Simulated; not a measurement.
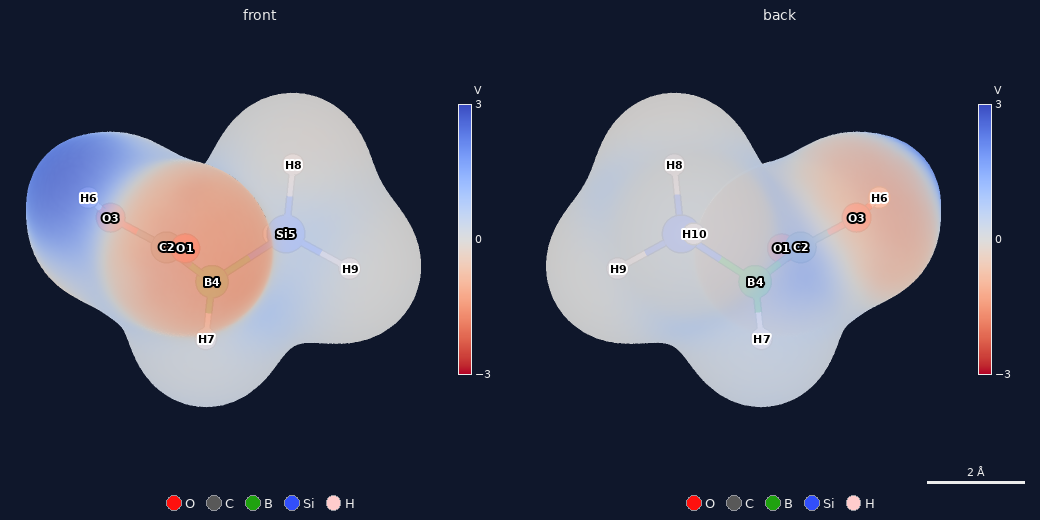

*CH5BO2Si. The molecular electrostatic potential painted on the density surface at 0.001 e/bohr³, seen from the front and from behind; the colour scale runs from red (negative) to blue (positive).*

Theory: RKS PBE-D4/6-31G.

| atom | x (Å) | y (Å) | z (Å) |
| --- | --- | --- | --- |
| O | 1.2498 | -1.8382 | -0.3224 |
| C | 0.3748 | -1.3029 | 0.4084 |
| O | 0.3011 | -1.4898 | 1.7696 |
| B | -0.6213 | -0.3778 | -0.3383 |
| Si | -0.2108 | 1.5829 | -0.6348 |
| H | 1.0296 | -2.1001 | 2.0753 |
| H | -1.5956 | -0.8764 | -0.8371 |
| H | 1.1424 | 2.0141 | -0.1121 |
| H | -0.3102 | 1.9525 | -2.1024 |
| H | -1.2765 | 2.3845 | 0.0969 |

Question: Where is the surface potential most negative and most positive?

Answer: The most negative region (about −1.3 V) lies over O1, the most positive (about +2.3 V) over H6. O1 is a likely acceptor of a hydrogen bond.

Run time: the PBE-D4/6-31G relaxation behind this (10 atoms in its input) took 67 s on one thread of Arm Neoverse V2, with a peak memory of 0.15 GiB. The host was shared, so the time is rough. The program was a development build.
